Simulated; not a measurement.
SiH₄···CH₂F₂ (SMILES [SiH4].FCF)

Input

```
crystal:
  periodic: [false, false, false]
  atoms:
    - {symbol: Si, position_ang: [0.176778, 0.133337, -1.935642]}
    - {symbol: H, position_ang: [-0.214574, 0.461144, -3.331278]}
    - {symbol: H, position_ang: [1.036514, -1.075825, -1.939880]}
    - {symbol: H, position_ang: [-1.053754, -0.135335, -1.147166]}
    - {symbol: H, position_ang: [0.909221, 1.278927, -1.344739]}
    - {symbol: F, position_ang: [0.810869, -0.669119, 1.258620]}
    - {symbol: C, position_ang: [-0.221304, -0.171716, 1.979270]}
    - {symbol: F, position_ang: [-0.208440, 1.174565, 1.873180]}
    - {symbol: H, position_ang: [-1.156817, -0.550606, 1.559467]}
    - {symbol: H, position_ang: [-0.078694, -0.445371, 3.028169]}
basis:
  gaussian: {orbitals: "def2-TZVPPD.json"}
hamiltonian: {xc: pbe0, dispersion: d4}
output: {orbitals: {seedname: orbitals}}
```

Command:

```sh
dft run in.yaml --threads 4 --pin off --events-out ev --progress --plain --max-ram 9574MiB
```

Geometry: PBE0-D4/def2-TZVP.

Computed with RKS PBE0-D4/def2-TZVPPD.

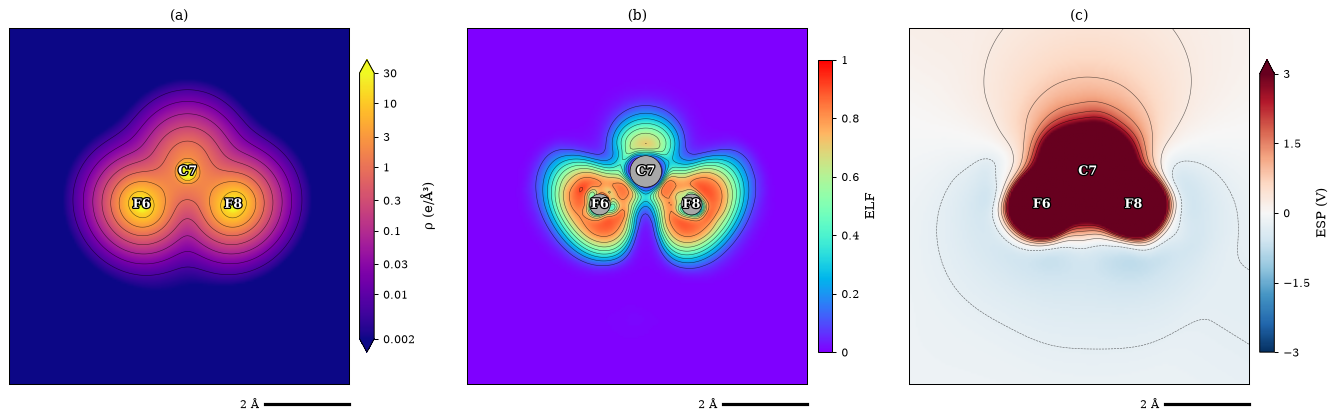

Figure 1. (a) total electron density; (b) ELF; (c) electrostatic potential on the plane of atoms F6, C7 and F8. Grey discs cover the atomic cores in the ELF map.

### Describe what can be read from this map.

The section cuts through F and C sites.
C–F (1.35 Å): the density is about 2.3 e/Å³ at the midpoint, with its minimum of 1.8 e/Å³ about 0.5 Å from C; the ELF peaks at about 0.85 between the atoms, as expected for a shared but strongly polarised pair.
The ELF also peaks beside F8 and F6, away from the bonds: lone-pair regions.
Outside the dense part of the complex the potential is most negative (−0.8 V) near F8.

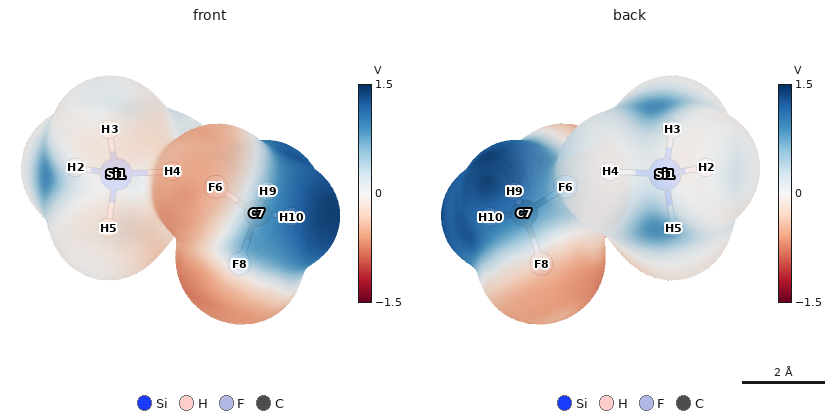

Figure 2. The molecular electrostatic potential painted on the density surface at 0.002 e/bohr³, seen from the front and from behind; red is negative and blue positive.

### Describe the electrostatic potential map.

The most negative region (about −0.7 V) lies over F8, the most positive (about +1.4 V) over H9 and H10.

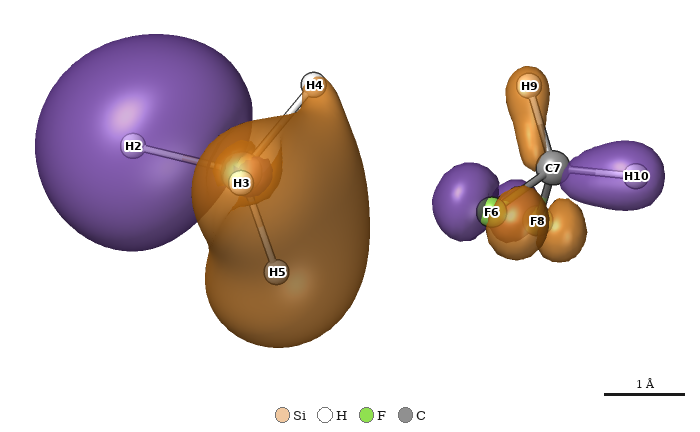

Figure 3. The HOMO at ±0.08 Å⁻³ᐟ² (orange and purple are the two phases), seen from one side.

### Where does this orbital lie, and at what energy?

By Hirshfeld shares it lies mainly on Si1 (about 40 %), H2 (about 35 %) and H5 (about 10 %). Its energy is −9.65 eV.

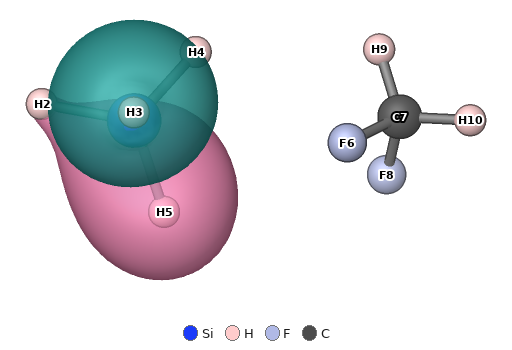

Figure 4. The HOMO−1 at ±0.1 Å⁻³ᐟ² (teal and pink are the two phases), seen from one side.

### Where does this orbital lie, and at what energy?

By Hirshfeld shares it lies mainly on Si1 (about 45 %), H3 (about 30 %) and H5 (about 25 %). Its energy is −9.70 eV.

The PBE0-D4/def2-TZVPPD run behind this (10 atoms in its input) took 1.8 s on 4 threads of Intel Xeon Platinum 8581C. The host was shared, and the program was a development build.
